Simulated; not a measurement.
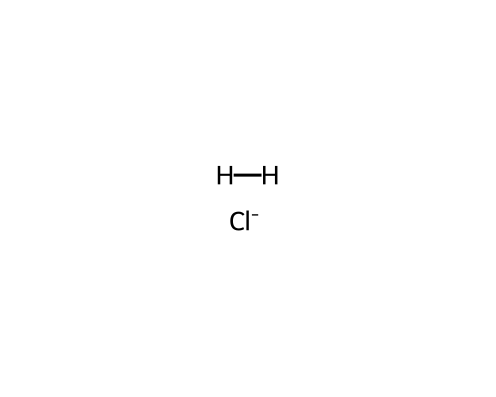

The drawing above gives the connectivity. State: charge −1, singlet. The geometry was computed by an optimisation with PBE-D4/def2-SVPD. No frequency run is at hand to confirm it as a minimum.

What does the molecule look like in three dimensions?

The species is H2Cl(-). Its SMILES string is `[Cl-].[H][H]`. Judged by distances it falls into 2 fragments: Cl, H2. The point group is C∞v. All atoms lie on one line.

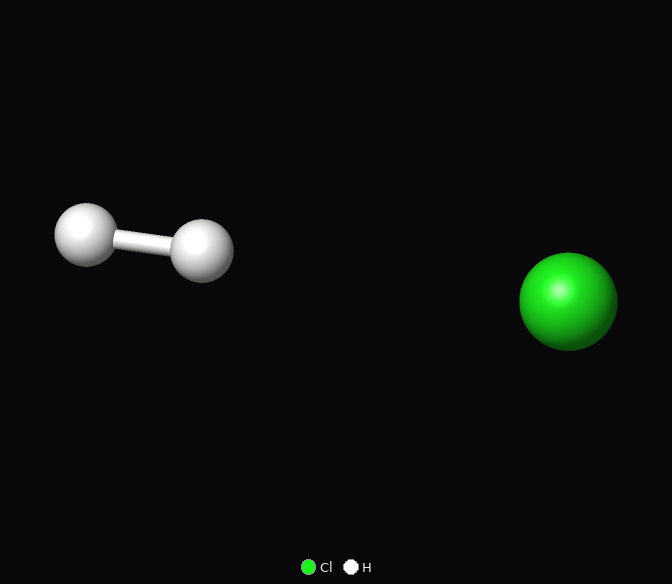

Timing: the calculation behind this (3 atoms in its input) took 1 s of wall time on 2 threads (processor not recorded). The program was a development build.
